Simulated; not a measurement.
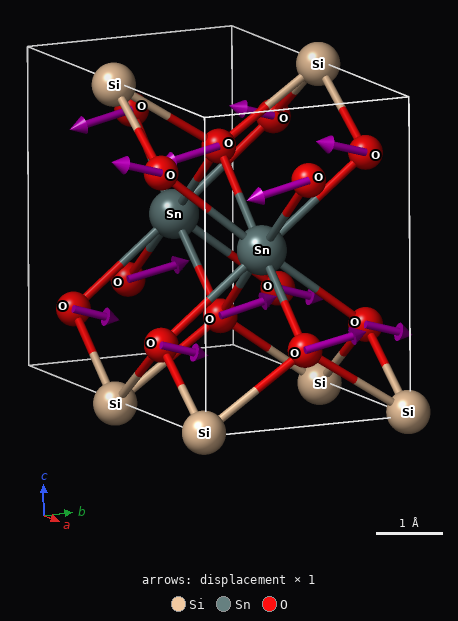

A relaxation of crystalline SiSnO4 (built on the NaHoF4-123 type type). The starting structure is drawn; purple arrows show the displacements (the part carried along by the change of the cell is left out), at their true length.

A ball-and-stick model of the cell of the calculation, seen slightly off an axis.

Case: shaken.

The calculation used DFT, PBEsol, plane waves, PAW.

Input file:
```yaml
crystal:
  lattice:
    - [6.7400645317, -0.0391240543, -0.0372015389]
    - [-0.0195620271, 3.4147368853, 0.0357749689]
    - [-0.0266763826, 0.0513068429, 4.9248045776]
  atoms:
    - { symbol: Si, position: [-0.0096102838, -0.0013268404, 0.0095563033] }
    - { symbol: Sn, position: [0.2576554832, 0.490826641, 0.5007516445] }
    - { symbol: O, position: [0.2525715401, -0.0172377166, 0.7748762918] }
    - { symbol: O, position: [-0.0040301696, 0.4903371513, 0.2370527716] }
    - { symbol: O, position: [0.2506411327, 0.0026880615, 0.2328721582] }
    - { symbol: O, position: [0.0009565814, 0.5072088909, 0.7699572252] }
    - { symbol: Si, position: [0.4992142245, -0.0102217128, -0.0077346277] }
    - { symbol: Sn, position: [0.7496585198, 0.493857959, 0.4959937235] }
    - { symbol: O, position: [0.7423950563, 0.0090891213, 0.7679333644] }
    - { symbol: O, position: [0.4980556113, 0.5066468879, 0.2335541994] }
    - { symbol: O, position: [0.7510929474, -0.0013836781, 0.23098232] }
    - { symbol: O, position: [0.5018643796, 0.4997559286, 0.7671971996] }
kpoints:
  mp_grid: { grid: [4, 6, 4] }
hamiltonian:
  xc: pbesol
scf:
  occupations: { method: fermi_dirac, width: 0.05 }
relax:
  f_tol: 0.01
  cell: {}
  max_steps: 120
```

Question: Which element moves most?

Answer: Oxygen: up to 1.06 Å, against 0.06 Å for silicon.

Question: What did the optimiser do to the structure, and how much energy did it gain?

Answer: The largest move relative to the cell is that of O6, 1.06 Å roughly along [0 −3 −1]. Largest moves by element: O 1.06 Å, Si 0.06 Å, Sn 0.06 Å. The volume changes by +5.1 %, with a 6.740 → 5.905 Å (−12.4 %), b 3.415 → 4.492 Å (+31.5 %), c 4.925 → 4.492 Å (−8.8 %), α 88.8° → 88.5°, β 90.6° → 90.0°, γ 90.7° → 90.0°. Among the contacts that change: Si7–O12 2.027 → 3.498 Å, Si1–O4 2.038 → 3.498 Å, Si1–O6 2.074 → 3.498 Å, Si7–O10 2.149 → 3.498 Å. Near contacts open: Si1–O4 (2.04 → 3.50 Å), Si1–O6 (2.07 → 3.50 Å), Si7–O10 (2.15 → 3.50 Å), Si7–O12 (2.03 → 3.50 Å). Among the angles between lasting bonds that change: Si1–O4–Sn8 107.4° → 133.0°, Si1–O6–Sn8 107.6° → 133.0°, O9–Sn8–O12 65.2° → 90.0°. The space group (tolerance 0.01 Å) goes from P1 (No. 1) to Cmmm (No. 65). After 25 accepted moves (32 points after the start) the energy has fallen by 7.797 eV per cell of the calculation. Largest force component: 1.1 eV/Å at the start, 0.0013 eV/Å at the end. Pressure: 0.06 GPa at the start and 0.01 GPa at the end. The line search rejected the trial steps at points 11, 15, 27 of the run, counted from 0. At 4 points the geometry stayed and the basis and grid were re-selected for the new cell (energy shift of 0.714 eV per cell of the calculation at most each time). The run took 110 s on 1 × NVIDIA H100 80GB HBM3 with 2 threads of AMD EPYC 7R13 Processor (Zen 3) (shared host), peak memory 1.3 GiB.
